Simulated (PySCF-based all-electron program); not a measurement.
```xyz
4
charge 0, multiplicity 1
Ag    0.0000    0.0000    0.0000
N     0.0000    0.0000    1.7425
C     0.0000    0.0000    2.9375
O     0.0000    0.0000    4.1425
```

Geometry: a fixed input geometry, not necessarily a minimum.

Describe the molecule in this file.

It has 4 atoms: 1 carbon, 1 silver, 1 nitrogen and 1 oxygen (CAgNO). All atoms lie on one line. Coordination: 1 N linear; 1 C linear.

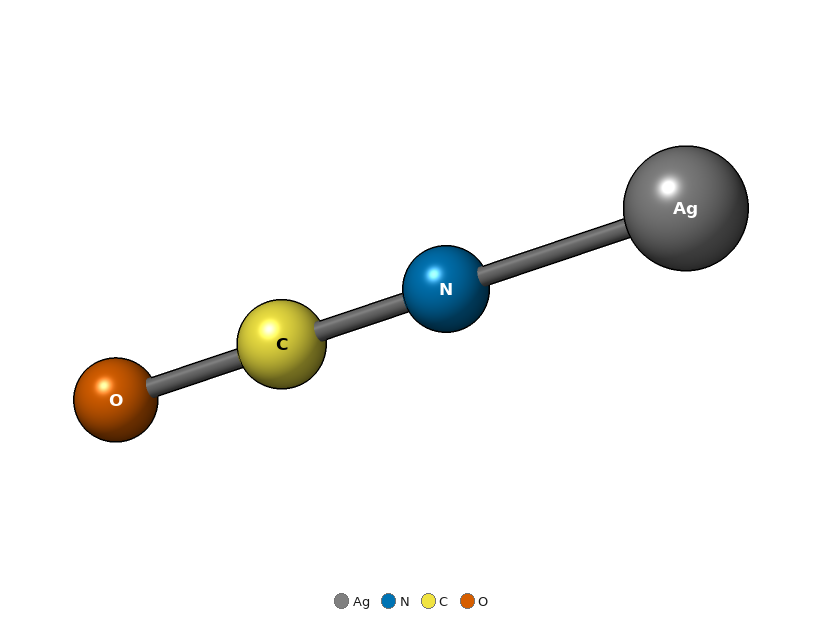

Figure drawn from computed geometries-based all-electron program.
